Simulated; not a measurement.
# Single-point calculation of SnGe (part 1 of 2)

System: SnGe (slab, 4 atoms in the cell).
Method: DFT, PBE, dispersion d3bj, plane waves, PAW, PAW set soft_1.

The run did not end well.

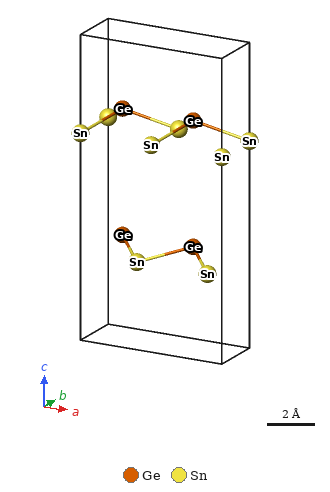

The input geometry (ball-and-stick view of the 2 × 1 repeat of the cell, with the vacuum cut short, seen slightly off an axis). An atom can appear more than once, as a periodic image.

Input file
```yaml
crystal:
  lattice:
    - [4.3384064002, 0.0, 0.0]
    - [-2.1692032001, 3.7571701546, 0.0]
    - [0.0, 0.0, 19.0541874656]
  atoms:
    - { symbol: Ge, position: [0.3333333333, 0.6666666667, 0.2769519163] }
    - { symbol: Sn, position: [0.6666666667, 0.3333333333, 0.2361685592] }
    - { symbol: Ge, position: [1.3333333333, -0.3333333333, 0.5644002131] }
    - { symbol: Sn, position: [1.0, 0.0, 0.5236168559] }
kpoints:
  mp_grid: { grid: [9, 9, 1] }
hamiltonian:
  xc: pbe
  pseudopotentials: { kind: paw, paw: { folder: soft_1 } }
  dispersion: d3bj
scf:
  occupations: { method: tetrahedron_uncorrected }
output:
  forces: true
  eigenvalues: true
efield:
  axis: 3
  dipole_correction: true
  ramp_width: 0.04
```

Run as:
```bash
dft run input.yaml --threads 1 --pin off --max-ram 3072MiB --backend cpu --events-out ev --progress --plain --runs-dir out
```

What the program printed
```
Engine: dft, aarch64-unknown-linux-gnu
Pseudopotentials: kind: paw
Pseudopotential: Ge, paw, valence charge 14, recommended cutoff 420 eV (normal), [file]
Pseudopotential: Sn, paw, valence charge 14, recommended cutoff 420 eV (normal), [file]
Functional definition: PBE
  parameter kappa = 0.804
  parameter beta = 0.06672455060314922
  exchange = pbe_x(kappa = kappa, mu = beta*pi^2/3)
  correlation = pbe_c(beta = beta)
Crystal: 4 atoms, lattice volume = 310.586 Å³
Basis set: ecut = 420 eV, 6081 PW (Γ), exchange–correlation on 60×60×256 points (8 copies of the dense FFT grid, shifted against one another)
Bands: 34, of which v1, the nominal top of the filled ones, is band 28 counted from 1 (27 counted from 0)
Symmetry: 6 space group operations
Space group: P3m1 (ITA 156), of the structure as read, at distance tolerance 6.8e-5 Å
k-points: 12 of 81 (time reversal used)
Non-local potential: Ge, projectors of the file, l = 0: 2, l = 1: 2, l = 2: 3, l = 3: 1
Non-local potential: Sn, projectors of the file, l = 0: 2, l = 1: 2, l = 2: 2, l = 3: 1
PAW form: soft (Blöchl's): semilocal exchange-correlation on the pseudo side does not see the compensation charge
PAW one-centre angular grid: Ge, 590 points (default); XC on 64 Gauss nodes
PAW one-centre angular grid: Sn, 590 points (default); XC on 64 Gauss nodes
Initial density: superposition of atomic densities (neutral atoms: chi_scale 0, normalization atom)
Initial wavefunctions: pseudopotential atomic-orbital guess
Functional: x = pbe(κ = 0.804, μ = 0.2195149727645171), c = pbe(β = 0.06672455060314922)
iter 1 solved again at ethr=2.45e-3 eV; its pass at ethr=3.10e-3 eV (dr2=1.37e0 eV) is discarded
SCF iter   1: F=—  HF=-20637.698924 eV  |F-HF|=—  |Δ(HF+E_count)|=         —  Δρ=1.61e-2  dr2=1.38e0  ethr=2.45e-3  p=-0.000 e·Å  D=-1.75e-6 V/Å  ΔV_dip=0.00 eV  dr2_dipole=6.86e-2  V_vac-E_F(+/−)=5.43/5.43 eV  ⟨swp⟩=1.0  Hψ=2362  notcnv=0
efield: sawtooth ramp at fractional position 0.8803 (placed from the atoms, in the widest stretch of the axis that holds none; the zero of the levels goes with the place), width 0.0400; the density the first Hamiltonian is built on has a dipole p = -0.000 e·Å; the dipole correction subtracts the counter field D = -1.75e-6 V/Å, which shifts the + side's vacuum level by +0.00 eV against the − side's; the planar-averaged density in the ramp window peaks in size at 2.6e-6 e/Å³
preconditioner: auto → Resta (q_TF=auto, 2.051 Å⁻¹)  ε∞=2.3  [insulator: Δε(μ)=0.174 eV  Ē_g=7.340 eV  n_scr=54 (ndim 8)  ℏωp=8.4 eV  f_vac=0.503  ε∞_Penn≈2.3  vacuum switching on, ρ_ref=3.9e-3 e/Å³]
SCF iter   2: F=—  HF=-20637.464892 eV  |F-HF|=—  |Δ(HF+E_count)|=   2.34e-1  Δρ=8.67e-3  dr2=4.72e-1  ethr=2.45e-3  p=-0.111 e·Å  D=-6.48e-2 V/Å  ΔV_dip=1.23 eV  dr2_dipole=1.62e-1  V_vac-E_F(+/−)=5.65/4.41 eV  ⟨swp⟩=3.3  Hψ=678  notcnv=0  defer=4  κ⁻¹=1.0e0(r=1)
SCF iter   3: F=—  HF=-20637.399503 eV  |F-HF|=—  |Δ(HF+E_count)|=   6.54e-2  Δρ=5.64e-3  dr2=2.19e-1  ethr=8.43e-4  p=0.017 e·Å  D=9.65e-3 V/Å  ΔV_dip=-0.18 eV  dr2_dipole=7.51e-2  V_vac-E_F(+/−)=4.63/4.81 eV  ⟨swp⟩=2.8  Hψ=572  notcnv=0  defer=22  κ⁻¹=1.2e-1(r=2)
SCF iter   4: F=—  HF=-20637.366096 eV  |F-HF|=—  |Δ(HF+E_count)|=   3.34e-2  Δρ=1.91e-3  dr2=3.56e-2  ethr=3.91e-4  p=-0.040 e·Å  D=-2.31e-2 V/Å  ΔV_dip=0.44 eV  dr2_dipole=1.51e-2  V_vac-E_F(+/−)=4.70/4.26 eV  ⟨swp⟩=2.3  Hψ=600  notcnv=0  defer=23  κ⁻¹=2.5e-2(r=3)
SCF iter   5: F=—  HF=-20637.366680 eV  |F-HF|=—  |Δ(HF+E_count)|=   5.84e-4  Δρ=8.65e-4  dr2=7.42e-3  ethr=6.36e-5  p=-0.016 e·Å  D=-9.39e-3 V/Å  ΔV_dip=0.18 eV  dr2_dipole=3.77e-3  V_vac-E_F(+/−)=4.48/4.30 eV  ⟨swp⟩=2.4  Hψ=502  notcnv=0  defer=23  κ⁻¹=1.5e-3(r=4)
SCF iter   6: F=—  HF=-20637.366355 eV  |F-HF|=—  |Δ(HF+E_count)|=   3.26e-4  Δρ=4.11e-4  dr2=1.44e-3  ethr=1.33e-5  p=-0.028 e·Å  D=-1.63e-2 V/Å  ΔV_dip=0.31 eV  dr2_dipole=4.50e-4  V_vac-E_F(+/−)=4.50/4.19 eV  ⟨swp⟩=2.5  Hψ=545  notcnv=0  defer=23  κ⁻¹=1.4e-4(r=5)
SCF iter   7: F=—  HF=-20637.366514 eV  |F-HF|=—  |Δ(HF+E_count)|=   1.59e-4  Δρ=1.30e-4  dr2=3.41e-4  ethr=2.57e-6  p=-0.033 e·Å  D=-1.95e-2 V/Å  ΔV_dip=0.37 eV  dr2_dipole=1.76e-4  V_vac-E_F(+/−)=4.50/4.13 eV  ⟨swp⟩=3.1  Hψ=522  notcnv=0  defer=23  κ⁻¹=3.1e-5(r=6)
SCF iter   8: F=—  HF=-20637.366472 eV  |F-HF|=—  |Δ(HF+E_count)|=   4.19e-5  Δρ=7.83e-5  dr2=1.49e-4  ethr=6.08e-7  p=-0.035 e·Å  D=-2.06e-2 V/Å  ΔV_dip=0.39 eV  dr2_dipole=8.91e-5  V_vac-E_F(+/−)=4.50/4.11 eV  ⟨swp⟩=2.2  Hψ=476  notcnv=0  defer=23  κ⁻¹=7.3e-6(r=7)
SCF iter   9: F=—  HF=-20637.367172 eV  |F-HF|=—  |Δ(HF+E_count)|=   7.00e-4  Δρ=7.02e-4  dr2=2.26e-2  ethr=2.66e-7  p=-0.038 e·Å  D=-2.21e-2 V/Å  ΔV_dip=0.42 eV  dr2_dipole=1.57e-2  V_vac-E_F(+/−)=4.52/4.10 eV  ⟨swp⟩=2.8  Hψ=503  notcnv=0  defer=23  κ⁻¹=6.2e-6(r=8)
SCF iter  10: F=—  HF=-20637.366451 eV  |F-HF|=—  |Δ(HF+E_count)|=   7.21e-4  Δρ=3.11e-4  dr2=4.26e-3  ethr=2.66e-7  p=-0.036 e·Å  D=-2.09e-2 V/Å  ΔV_dip=0.40 eV  dr2_dipole=2.96e-3  V_vac-E_F(+/−)=4.50/4.10 eV  ⟨swp⟩=2.3  Hψ=460  notcnv=0  defer=23  κ⁻¹=9.7e-7(r=8)
SCF iter  11: F=—  HF=-20637.366524 eV  |F-HF|=—  |Δ(HF+E_count)|=   7.33e-5  Δρ=7.40e-5  dr2=2.12e-4  ethr=2.66e-7  p=-0.034 e·Å  D=-2.00e-2 V/Å  ΔV_dip=0.38 eV  dr2_dipole=1.45e-4  V_vac-E_F(+/−)=4.50/4.11 eV  ⟨swp⟩=2.2  Hψ=480  notcnv=0  defer=23  κ⁻¹=1.0e-6(r=8)
SCF iter  12: F=—  HF=-20637.366519 eV  |F-HF|=—  |Δ(HF+E_count)|=   5.03e-6  Δρ=6.80e-5  dr2=1.93e-4  ethr=2.66e-7  p=-0.034 e·Å  D=-2.01e-2 V/Å  ΔV_dip=0.38 eV  dr2_dipole=1.34e-4  V_vac-E_F(+/−)=4.50/4.11 eV  ⟨swp⟩=1.0  Hψ=385  notcnv=0  defer=23  κ⁻¹=2.0e-7(r=8)
SCF iter  13: F=—  HF=-20637.366505 eV  |F-HF|=—  |Δ(HF+E_count)|=   1.41e-5  Δρ=5.81e-5  dr2=1.61e-4  ethr=2.66e-7  p=-0.035 e·Å  D=-2.03e-2 V/Å  ΔV_dip=0.39 eV  dr2_dipole=1.12e-4  V_vac-E_F(+/−)=4.50/4.11 eV  ⟨swp⟩=1.1  Hψ=386  notcnv=0  defer=23  κ⁻¹=5.2e-8(r=8)
SCF iter  14: F=—  HF=-20637.366498 eV  |F-HF|=—  |Δ(HF+E_count)|=   7.65e-6  Δρ=5.53e-5  dr2=1.47e-4  ethr=2.66e-7  p=-0.035 e·Å  D=-2.04e-2 V/Å  ΔV_dip=0.39 eV  dr2_dipole=1.02e-4  V_vac-E_F(+/−)=4.50/4.11 eV  ⟨swp⟩=1.0  Hψ=385  notcnv=0  defer=23  κ⁻¹=2.8e-8(r=8)
SCF iter  15: F=—  HF=-20637.366497 eV  |F-HF|=—  |Δ(HF+E_count)|=   4.48e-7  Δρ=5.40e-5  dr2=1.40e-4  ethr=2.63e-7  p=-0.035 e·Å  D=-2.05e-2 V/Å  ΔV_dip=0.39 eV  dr2_dipole=9.75e-5  V_vac-E_F(+/−)=4.50/4.11 eV  ⟨swp⟩=1.0  Hψ=385  notcnv=0  defer=23  κ⁻¹=8.0e-10(r=8)
SCF iter  16: F=—  HF=-20637.366491 eV  |F-HF|=—  |Δ(HF+E_count)|=   6.53e-6  Δρ=5.24e-5  dr2=1.31e-4  ethr=2.51e-7  p=-0.035 e·Å  D=-2.06e-2 V/Å  ΔV_dip=0.39 eV  dr2_dipole=9.11e-5  V_vac-E_F(+/−)=4.50/4.11 eV  ⟨swp⟩=1.0  Hψ=385  notcnv=0  defer=23  κ⁻¹=9.5e-10(r=8)
SCF iter  17: F=—  HF=-20637.366497 eV  |F-HF|=—  |Δ(HF+E_count)|=   6.86e-6  Δρ=5.51e-5  dr2=1.46e-4  ethr=2.34e-7  p=-0.035 e·Å  D=-2.04e-2 V/Å  ΔV_dip=0.39 eV  dr2_dipole=1.01e-4  V_vac-E_F(+/−)=4.50/4.11 eV  ⟨swp⟩=1.0  Hψ=385  notcnv=0  defer=23  κ⁻¹=3.8e-9(r=8)
SCF iter  18: F=—  HF=-20637.366482 eV  |F-HF|=—  |Δ(HF+E_count)|=   1.58e-5  Δρ=4.82e-5  dr2=1.14e-4  ethr=2.34e-7  p=-0.036 e·Å  D=-2.08e-2 V/Å  ΔV_dip=0.40 eV  dr2_dipole=7.88e-5  V_vac-E_F(+/−)=4.50/4.10 eV  ⟨swp⟩=1.3  Hψ=389  notcnv=0  defer=23  κ⁻¹=1.7e-9(r=8)
SCF iter  19: F=—  HF=-20637.366676 eV  |F-HF|=—  |Δ(HF+E_count)|=   1.94e-4  Δρ=6.70e-4  dr2=2.07e-2  ethr=2.03e-7  p=-0.036 e·Å  D=-2.13e-2 V/Å  ΔV_dip=0.41 eV  dr2_dipole=1.44e-2  V_vac-E_F(+/−)=4.51/4.10 eV  ⟨swp⟩=2.1  Hψ=408  notcnv=0  defer=23  κ⁻¹=4.6e-10(r=8)
SCF iter  20: F=—  HF=-20637.366486 eV  |F-HF|=—  |Δ(HF+E_count)|=   1.89e-4  Δρ=5.27e-5  dr2=1.28e-4  ethr=2.03e-7  p=-0.035 e·Å  D=-2.06e-2 V/Å  ΔV_dip=0.39 eV  dr2_dipole=8.89e-5  V_vac-E_F(+/−)=4.50/4.11 eV  ⟨swp⟩=2.1  Hψ=429  notcnv=0  defer=23  κ⁻¹=1.0e-9(r=8)
SCF iter  21: F=—  HF=-20637.366500 eV  |F-HF|=—  |Δ(HF+E_count)|=   1.38e-5  Δρ=5.85e-5  dr2=1.58e-4  ethr=2.03e-7  p=-0.035 e·Å  D=-2.03e-2 V/Å  ΔV_dip=0.39 eV  dr2_dipole=1.10e-4  V_vac-E_F(+/−)=4.50/4.11 eV  ⟨swp⟩=1.3  Hψ=389  notcnv=0  defer=23  κ⁻¹=3.8e-10(r=8)
SCF iter  22: F=—  HF=-20637.366497 eV  |F-HF|=—  |Δ(HF+E_count)|=   3.64e-6  Δρ=5.69e-5  dr2=1.50e-4  ethr=2.03e-7  p=-0.035 e·Å  D=-2.04e-2 V/Å  ΔV_dip=0.39 eV  dr2_dipole=1.04e-4  V_vac-E_F(+/−)=4.50/4.11 eV  ⟨swp⟩=1.0  Hψ=385  notcnv=0  defer=23  κ⁻¹=8.9e-10(r=8)
SCF iter  23: F=—  HF=-20637.366495 eV  |F-HF|=—  |Δ(HF+E_count)|=   1.01e-6  Δρ=5.58e-5  dr2=1.44e-4  ethr=2.03e-7  p=-0.035 e·Å  D=-2.05e-2 V/Å  ΔV_dip=0.39 eV  dr2_dipole=9.97e-5  V_vac-E_F(+/−)=4.50/4.11 eV  ⟨swp⟩=1.0  Hψ=385  notcnv=0  defer=23  κ⁻¹=9.1e-10(r=8)
SCF iter  24: F=—  HF=-20637.366499 eV  |F-HF|=—  |Δ(HF+E_count)|=   3.84e-6  Δρ=5.62e-5  dr2=1.46e-4  ethr=2.03e-7  p=-0.035 e·Å  D=-2.05e-2 V/Å  ΔV_dip=0.39 eV  dr2_dipole=1.01e-4  V_vac-E_F(+/−)=4.50/4.11 eV  ⟨swp⟩=1.0  Hψ=385  notcnv=0  defer=23  κ⁻¹=2.3e-10(r=8)
SCF iter  25: F=—  HF=-20637.366491 eV  |F-HF|=—  |Δ(HF+E_count)|=   7.97e-6  Δρ=5.58e-5  dr2=1.43e-4  ethr=2.03e-7  p=-0.035 e·Å  D=-2.05e-2 V/Å  ΔV_dip=0.39 eV  dr2_dipole=9.96e-5  V_vac-E_F(+/−)=4.50/4.11 eV  ⟨swp⟩=1.0  Hψ=385  notcnv=0  defer=23  κ⁻¹=7.7e-11(r=8)
SCF iter  26: F=—  HF=-20637.366494 eV  |F-HF|=—  |Δ(HF+E_count)|=   2.36e-6  Δρ=5.59e-5  dr2=1.44e-4  ethr=2.03e-7  p=-0.035 e·Å  D=-2.05e-2 V/Å  ΔV_dip=0.39 eV  dr2_dipole=1.00e-4  V_vac-E_F(+/−)=4.50/4.11 eV  ⟨swp⟩=1.0  Hψ=385  notcnv=0  defer=23  κ⁻¹=1.8e-12(r=8)
SCF iter  27: F=—  HF=-20637.366495 eV  |F-HF|=—  |Δ(HF+E_count)|=   9.21e-7  Δρ=5.59e-5  dr2=1.44e-4  ethr=2.03e-7  p=-0.035 e·Å  D=-2.05e-2 V/Å  ΔV_dip=0.39 eV  dr2_dipole=1.00e-4  V_vac-E_F(+/−)=4.50/4.11 eV  ⟨swp⟩=1.0  Hψ=385  notcnv=0  defer=23  κ⁻¹=4.3e-12(r=8)
SCF iter  28: F=—  HF=-20637.366493 eV  |F-HF|=—  |Δ(HF+E_count)|=   1.74e-6  Δρ=5.57e-5  dr2=1.43e-4  ethr=2.03e-7  p=-0.035 e·Å  D=-2.05e-2 V/Å  ΔV_dip=0.39 eV  dr2_dipole=9.93e-5  V_vac-E_F(+/−)=4.50/4.11 eV  ⟨swp⟩=1.0  Hψ=385  notcnv=0  defer=23  κ⁻¹=8.7e-8(r=8)
SCF iter  29: F=—  HF=-20637.367946 eV  |F-HF|=—  |Δ(HF+E_count)|=   1.45e-3  Δρ=7.24e-4  dr2=2.54e-2  ethr=2.03e-7  p=-0.040 e·Å  D=-2.32e-2 V/Å  ΔV_dip=0.44 eV  dr2_dipole=1.77e-2  V_vac-E_F(+/−)=4.54/4.10 eV  ⟨swp⟩=3.3  Hψ=547  notcnv=0  defer=23  κ⁻¹=3.9e-12(r=8)
SCF iter  30: F=—  HF=-20637.366466 eV  |F-HF|=—  |Δ(HF+E_count)|=   1.48e-3  Δρ=3.08e-4  dr2=4.29e-3  ethr=2.03e-7  p=-0.036 e·Å  D=-2.09e-2 V/Å  ΔV_dip=0.40 eV  dr2_dipole=2.98e-3  V_vac-E_F(+/−)=4.50/4.10 eV  ⟨swp⟩=3.2  Hψ=531  notcnv=0  defer=23  κ⁻¹=3.0e-12(r=8)
SCF iter  31: F=—  HF=-20637.366490 eV  |F-HF|=—  |Δ(HF+E_count)|=   2.48e-5  Δρ=5.40e-5  dr2=1.35e-4  ethr=2.03e-7  p=-0.035 e·Å  D=-2.05e-2 V/Å  ΔV_dip=0.39 eV  dr2_dipole=9.39e-5  V_vac-E_F(+/−)=4.50/4.11 eV  ⟨swp⟩=2.1  Hψ=440  notcnv=0  defer=22  κ⁻¹=2.4e-12(r=8)
SCF iter  32: F=—  HF=-20637.366495 eV  |F-HF|=—  |Δ(HF+E_count)|=   5.02e-6  Δρ=5.53e-5  dr2=1.41e-4  ethr=2.03e-7  p=-0.035 e·Å  D=-2.05e-2 V/Å  ΔV_dip=0.39 eV  dr2_dipole=9.80e-5  V_vac-E_F(+/−)=4.50/4.11 eV  ⟨swp⟩=1.0  Hψ=386  notcnv=0  defer=22  κ⁻¹=2.1e-12(r=8)
SCF iter  33: F=—  HF=-20637.366493 eV  |F-HF|=—  |Δ(HF+E_count)|=   2.42e-6  Δρ=5.46e-5  dr2=1.38e-4  ethr=2.03e-7  p=-0.035 e·Å  D=-2.05e-2 V/Å  ΔV_dip=0.39 eV  dr2_dipole=9.58e-5  V_vac-E_F(+/−)=4.50/4.11 eV  ⟨swp⟩=1.0  Hψ=386  notcnv=0  defer=22  κ⁻¹=2.0e-12(r=8)
SCF iter  34: F=—  HF=-20637.366495 eV  |F-HF|=—  |Δ(HF+E_count)|=   1.84e-6  Δρ=5.50e-5  dr2=1.40e-4  ethr=2.03e-7  p=-0.035 e·Å  D=-2.05e-2 V/Å  ΔV_dip=0.39 eV  dr2_dipole=9.70e-5  V_vac-E_F(+/−)=4.50/4.11 eV  ⟨swp⟩=1.0  Hψ=386  notcnv=0  defer=22  κ⁻¹=2.9e-12(r=8)
SCF iter  35: F=—  HF=-20637.366490 eV  |F-HF|=—  |Δ(HF+E_count)|=   4.46e-6  Δρ=5.56e-5  dr2=1.43e-4  ethr=2.03e-7  p=-0.035 e·Å  D=-2.05e-2 V/Å  ΔV_dip=0.39 eV  dr2_dipole=9.91e-5  V_vac-E_F(+/−)=4.50/4.11 eV  ⟨swp⟩=1.0  Hψ=386  notcnv=0  defer=22  κ⁻¹=4.4e-12(r=8)
SCF iter  36: F=—  HF=-20637.366489 eV  |F-HF|=—  |Δ(HF+E_count)|=   1.51e-6  Δρ=5.50e-5  dr2=1.40e-4  ethr=2.03e-7  p=-0.035 e·Å  D=-2.05e-2 V/Å  ΔV_dip=0.39 eV  dr2_dipole=9.71e-5  V_vac-E_F(+/−)=4.50/4.11 eV  ⟨swp⟩=1.0  Hψ=386  notcnv=0  defer=22  κ⁻¹=4.4e-12(r=8)
SCF iter  37: F=—  HF=-20637.366494 eV  |F-HF|=—  |Δ(HF+E_count)|=   5.34e-6  Δρ=5.50e-5  dr2=1.40e-4  ethr=2.03e-7  p=-0.035 e·Å  D=-2.05e-2 V/Å  ΔV_dip=0.39 eV  dr2_dipole=9.72e-5  V_vac-E_F(+/−)=4.50/4.11 eV  ⟨swp⟩=1.0  Hψ=386  notcnv=0  defer=22  κ⁻¹=1.4e-11(r=8)
SCF iter  38: F=—  HF=-20637.366497 eV  |F-HF|=—  |Δ(HF+E_count)|=   2.79e-6  Δρ=5.53e-5  dr2=1.41e-4  ethr=2.03e-7  p=-0.035 e·Å  D=-2.05e-2 V/Å  ΔV_dip=0.39 eV  dr2_dipole=9.83e-5  V_vac-E_F(+/−)=4.50/4.11 eV  ⟨swp⟩=1.0  Hψ=386  notcnv=0  defer=22  κ⁻¹=3.6e-11(r=8)
SCF iter  39: F=—  HF=-20637.366507 eV  |F-HF|=—  |Δ(HF+E_count)|=   1.01e-5  Δρ=6.10e-5  dr2=1.70e-4  ethr=2.03e-7  p=-0.035 e·Å  D=-2.02e-2 V/Å  ΔV_dip=0.39 eV  dr2_dipole=1.18e-4  V_vac-E_F(+/−)=4.50/4.11 eV  ⟨swp⟩=1.2  Hψ=389  notcnv=0  defer=22  κ⁻¹=1.5e-7(r=8)
SCF iter  40: F=—  HF=-20637.367977 eV  |F-HF|=—  |Δ(HF+E_count)|=   1.47e-3  Δρ=7.25e-4  dr2=2.55e-2  ethr=2.03e-7  p=-0.040 e·Å  D=-2.33e-2 V/Å  ΔV_dip=0.44 eV  dr2_dipole=1.78e-2  V_vac-E_F(+/−)=4.54/4.10 eV  ⟨swp⟩=3.5  Hψ=589  notcnv=0  defer=22  κ⁻¹=7.5e-12(r=8)
SCF iter  41: F=—  HF=-20637.366469 eV  |F-HF|=—  |Δ(HF+E_count)|=   1.51e-3  Δρ=3.09e-4  dr2=4.32e-3  ethr=2.03e-7  p=-0.036 e·Å  D=-2.09e-2 V/Å  ΔV_dip=0.40 eV  dr2_dipole=3.00e-3  V_vac-E_F(+/−)=4.50/4.10 eV  ⟨swp⟩=3.2  Hψ=549  notcnv=0  defer=22  κ⁻¹=7.6e-12(r=8)
SCF iter  42: F=—  HF=-20637.366486 eV  |F-HF|=—  |Δ(HF+E_count)|=   1.72e-5  Δρ=5.56e-5  dr2=1.43e-4  ethr=2.03e-7  p=-0.035 e·Å  D=-2.05e-2 V/Å  ΔV_dip=0.39 eV  dr2_dipole=9.95e-5  V_vac-E_F(+/−)=4.50/4.11 eV  ⟨swp⟩=2.1  Hψ=406  notcnv=0  defer=22  κ⁻¹=9.5e-12(r=8)
SCF iter  43: F=—  HF=-20637.366492 eV  |F-HF|=—  |Δ(HF+E_count)|=   5.38e-6  Δρ=5.63e-5  dr2=1.46e-4  ethr=2.03e-7  p=-0.035 e·Å  D=-2.04e-2 V/Å  ΔV_dip=0.39 eV  dr2_dipole=1.02e-4  V_vac-E_F(+/−)=4.50/4.11 eV  ⟨swp⟩=1.0  Hψ=386  notcnv=0  defer=22  κ⁻¹=1.3e-11(r=8)
SCF iter  44: F=—  HF=-20637.366488 eV  |F-HF|=—  |Δ(HF+E_count)|=   3.98e-6  Δρ=5.53e-5  dr2=1.41e-4  ethr=2.03e-7  p=-0.035 e·Å  D=-2.05e-2 V/Å  ΔV_dip=0.39 eV  dr2_dipole=9.83e-5  V_vac-E_F(+/−)=4.50/4.11 eV  ⟨swp⟩=1.0  Hψ=386  notcnv=0  defer=22  κ⁻¹=4.9e-12(r=8)
SCF iter  45: F=—  HF=-20637.366487 eV  |F-HF|=—  |Δ(HF+E_count)|=   2.90e-7  Δρ=5.42e-5  dr2=1.36e-4  ethr=2.03e-7  p=-0.035 e·Å  D=-2.05e-2 V/Å  ΔV_dip=0.39 eV  dr2_dipole=9.46e-5  V_vac-E_F(+/−)=4.50/4.11 eV  ⟨swp⟩=1.0  Hψ=386  notcnv=0  defer=22  κ⁻¹=4.9e-12(r=8)
SCF iter  46: F=—  HF=-20637.366489 eV  |F-HF|=—  |Δ(HF+E_count)|=   1.84e-6  Δρ=5.41e-5  dr2=1.35e-4  ethr=2.03e-7  p=-0.035 e·Å  D=-2.05e-2 V/Å  ΔV_dip=0.39 eV  dr2_dipole=9.40e-5  V_vac-E_F(+/−)=4.50/4.11 eV  ⟨swp⟩=1.0  Hψ=386  notcnv=0  defer=22  κ⁻¹=4.0e-12(r=8)
SCF iter  47: F=—  HF=-20637.366495 eV  |F-HF|=—  |Δ(HF+E_count)|=   5.50e-6  Δρ=5.42e-5  dr2=1.36e-4  ethr=2.03e-7  p=-0.035 e·Å  D=-2.05e-2 V/Å  ΔV_dip=0.39 eV  dr2_dipole=9.45e-5  V_vac-E_F(+/−)=4.50/4.11 eV  ⟨swp⟩=1.0  Hψ=386  notcnv=0  defer=22  κ⁻¹=2.6e-12(r=8)
SCF iter  48: F=—  HF=-20637.366493 eV  |F-HF|=—  |Δ(HF+E_count)|=   1.65e-6  Δρ=5.48e-5  dr2=1.39e-4  ethr=2.03e-7  p=-0.035 e·Å  D=-2.05e-2 V/Å  ΔV_dip=0.39 eV  dr2_dipole=9.65e-5  V_vac-E_F(+/−)=4.50/4.11 eV  ⟨swp⟩=1.0  Hψ=386  notcnv=0  defer=22  κ⁻¹=4.2e-12(r=8)
SCF iter  49: F=—  HF=-20637.366488 eV  |F-HF|=—  |Δ(HF+E_count)|=   5.64e-6  Δρ=5.38e-5  dr2=1.34e-4  ethr=2.03e-7  p=-0.035 e·Å  D=-2.06e-2 V/Å  ΔV_dip=0.39 eV  dr2_dipole=9.32e-5  V_vac-E_F(+/−)=4.50/4.11 eV  ⟨swp⟩=1.0  Hψ=386  notcnv=0  defer=22  κ⁻¹=8.9e-12(r=8)
```

Timing: the run behind this (4 atoms in its input) was stopped at its time limit after 58 s of wall time on one thread of Arm Neoverse V1, with a peak memory of 0.43 GiB. The host was shared, so the time is rough. The program was a development build.
